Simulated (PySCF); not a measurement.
# C$_{5}$H$_{13}$FS$_{2}$Si: NMR shielding calculation

C$_{5}$H$_{13}$FS$_{2}$Si, computed with GIAO PBE0/pcSseg-1 NMR shielding, non-relativistic, gas phase (PySCF 2.14.0).

The geometry comes from this level: GFN2-xTB. It belongs to a series of runs on one base structure; here: H on Si replaced by SCH3. Figures and captions count atoms from 1; the log counts them from 0 in places.

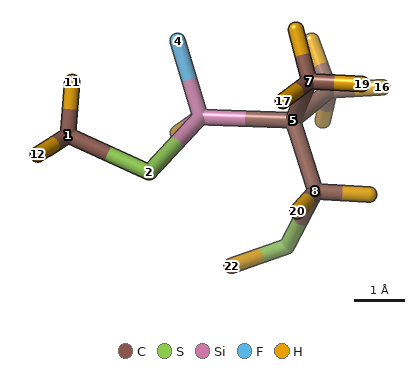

**Figure 1.** The structure (stick view, seen at a tilt; atoms are numbered from 1 in the order of the input).

**The input**
```
{"job": {"kind": "nmr", "xc": "PBE0", "basis": "pcSseg-1"}, "charge": 0, "multiplicity": 1}
C      3.521340     0.049672     0.855010
S      1.829650     0.549039     1.290029
Si     0.844119     0.018991    -0.535353
F      1.421912    -1.430398    -0.973167
C     -1.021193    -0.195938    -0.209972
C     -1.741752    -0.354199    -1.547519
C     -1.272867    -1.436114     0.655144
C     -1.580083     1.020361     0.525383
S     -1.105762     2.600955    -0.264207
H      3.903933     0.709336     0.083169
H      3.516057    -0.978519     0.510538
H      4.117480     0.142252     1.756333
H      1.252869     0.865107    -1.640722
H     -1.308465    -1.167378    -2.124599
H     -1.666563     0.560186    -2.131957
H     -2.797329    -0.570660    -1.387006
H     -0.751648    -1.359815     1.607982
H     -0.927809    -2.330689     0.141825
H     -2.337942    -1.545572     0.856147
H     -1.226575     1.058568     1.554287
H     -2.670971     1.003667     0.521986
H     -0.008812     2.810536     0.455821
```

The first line tells a small driver script what to run in PySCF; the rest is the geometry in Å.

Run as:
```bash
OMP_NUM_THREADS=1 python <driver script> task.json out
```

**Log**
```
coarse grid: 19448 points
cycle   1  E = -1383.2072946020  dE =  7.635e-01  |g| = 6.345e-01  |ddm| = 4.186e+00
cycle   2  E = -1383.1534700758  dE =  5.382e-02  |g| = 8.910e-01  |ddm| = 1.329e+00
cycle   3  E = -1383.2879752092  dE = -1.345e-01  |g| = 8.851e-02  |ddm| = 7.954e-01
cycle   4  E = -1383.2894230443  dE = -1.448e-03  |g| = 3.188e-02  |ddm| = 1.183e-01
cycle   5  E = -1383.2896185126  dE = -1.955e-04  |g| = 7.860e-03  |ddm| = 3.684e-02
cycle   6  E = -1383.2896335135  dE = -1.500e-05  |g| = 2.937e-03  |ddm| = 1.348e-02
cycle   7  E = -1383.2896353888  dE = -1.875e-06  |g| = 7.232e-04  |ddm| = 3.628e-03
final grid: 172904 points
cycle   8  E = -1383.3537190345  dE = -5.985e-05  |g| = 1.041e-02  |ddm| = 4.028e-02
cycle   9  E = -1383.3537009058  dE =  1.813e-05  |g| = 1.328e-02  |ddm| = 2.190e-02
cycle  10  E = -1383.3537459279  dE = -4.502e-05  |g| = 9.845e-04  |ddm| = 1.352e-02
cycle  11  E = -1383.3537461534  dE = -2.255e-07  |g| = 3.139e-04  |ddm| = 1.470e-03
cycle  12  E = -1383.3537461759  dE = -2.244e-08  |g| = 9.071e-05  |ddm| = 3.591e-04
cycle  13  E = -1383.3537461778  dE = -1.947e-09  |g| = 2.935e-05  |ddm| = 1.321e-04
cycle  14  E = -1383.3537461780  dE = -1.901e-10  |g| = 6.269e-06  |ddm| = 3.570e-05
```

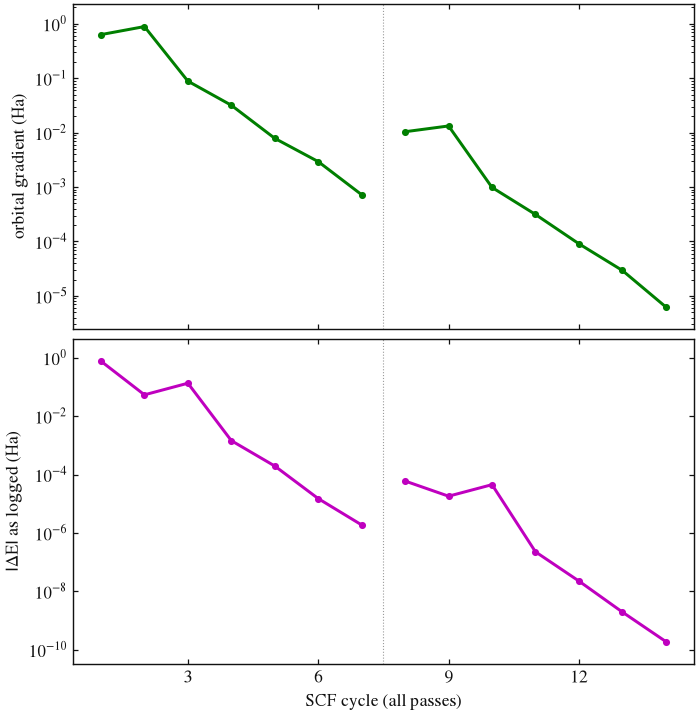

**Figure 2.** Convergence of the self-consistent field: orbital gradient and size of the energy change against the SCF cycle. The dotted line marks the change from a coarse to the final integration grid. The first 7 cycles use a coarse grid, the final grid takes over at cycle 8, and the field converges after 14 cycles in all.

```
converged SCF energy = -1383.3537461780

GIAO shielding tensors (ppm)
atom      isotropic    diamagn.    paramagn.     s11        s22        s33       span
  0 C      175.901     250.188     -74.287    167.309    167.932    192.461     25.152
  1 S      677.635    1062.084    -384.449    590.289    648.188    794.427    204.138
  2 Si     326.557     880.119    -553.562    299.700    332.248    347.722     48.022
  3 F      372.320     472.196     -99.876    325.892    388.832    402.236     76.344
  4 C      151.418     251.158     -99.740    127.607    157.755    168.892     41.286
  5 C      164.022     248.120     -84.098    145.679    158.449    187.938     42.259
  6 C      161.424     248.374     -86.949    147.102    150.612    186.559     39.458
  7 C      148.577     251.469    -102.892    126.953    145.169    173.610     46.658
  8 S      617.907    1056.886    -438.979    484.484    540.627    828.609    344.125
  9 H       29.552      28.756       0.797     23.448     27.229     37.980     14.532
 10 H       29.340      29.653      -0.313     22.256     29.037     36.727     14.471
 11 H       29.597      28.111       1.486     23.484     26.526     38.781     15.297
 12 H       25.938      30.789      -4.851     22.666     24.965     30.182      7.516
 13 H       30.424      30.788      -0.364     25.442     28.960     36.871     11.429
 14 H       29.705      30.986      -1.281     24.724     29.398     34.993     10.269
 15 H       31.155      31.429      -0.274     27.229     28.106     38.131     10.902
 16 H       30.337      32.071      -1.735     25.000     30.228     35.783     10.783
 17 H       30.417      31.536      -1.119     26.198     28.144     36.911     10.713
 18 H       31.114      31.845      -0.730     27.000     28.516     37.827     10.827
 19 H       29.063      33.132      -4.069     25.512     28.849     32.828      7.315
 20 H       29.917      32.704      -2.787     23.771     29.708     36.273     12.503
 21 H       29.467      31.063      -1.596     21.175     29.409     37.817     16.642
```

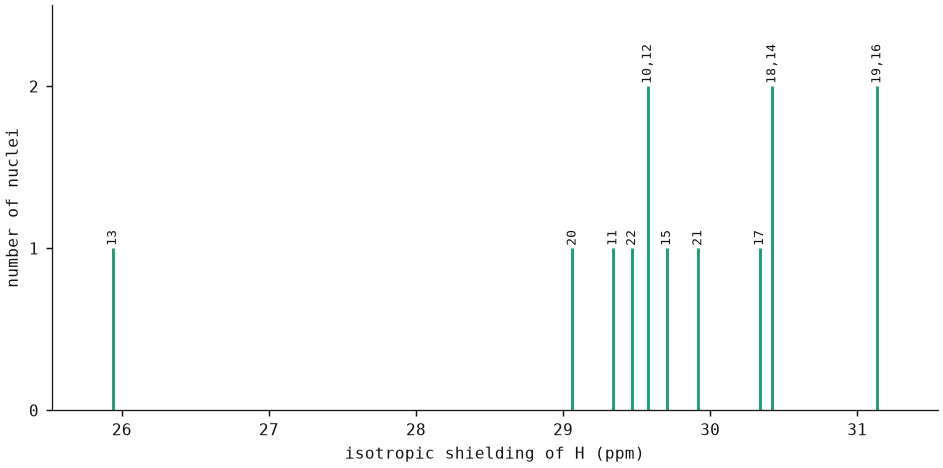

**Figure 3.** Isotropic shieldings of the hydrogen nuclei in this fixed geometry, labelled by atom number; shielding grows to the right, so chemical shift grows to the left. The least shielded is H13 (25.9 ppm), the most shielded H16 (31.2 ppm).

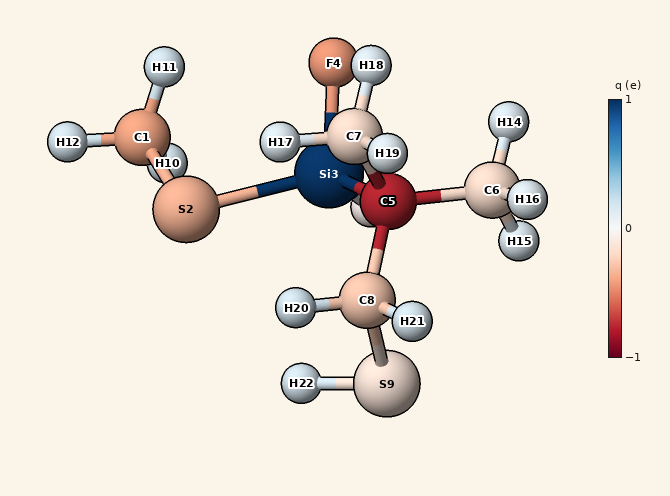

**Figure 4.** Mulliken charges, as the colour of each atom (ball-and-stick view, seen at a tilt; atoms are numbered from 1 in the order of the input). By element: C −0.75 to −0.17, S −0.34 to −0.12, Si +0.97, F −0.43 and H −0.05 to +0.17 e.

**Results in brief**

```tsv
quantity	value
outcome	converged
total energy	−1383.353746 hartree
HOMO	−7.05 eV
LUMO	0.04 eV
dipole moment	0.76 D
isotropic shielding, C	148.6 to 175.9 ppm
isotropic shielding, S	617.9 to 677.6 ppm
isotropic shielding, Si	326.6 ppm
isotropic shielding, F	372.3 ppm
isotropic shielding, H	25.9 to 31.2 ppm
hardware	1 CPU thread, shared host
wall time	92 s
peak memory	1 GiB
```

Hardware used: one thread of Arm Neoverse N1. The machine was shared with other jobs.
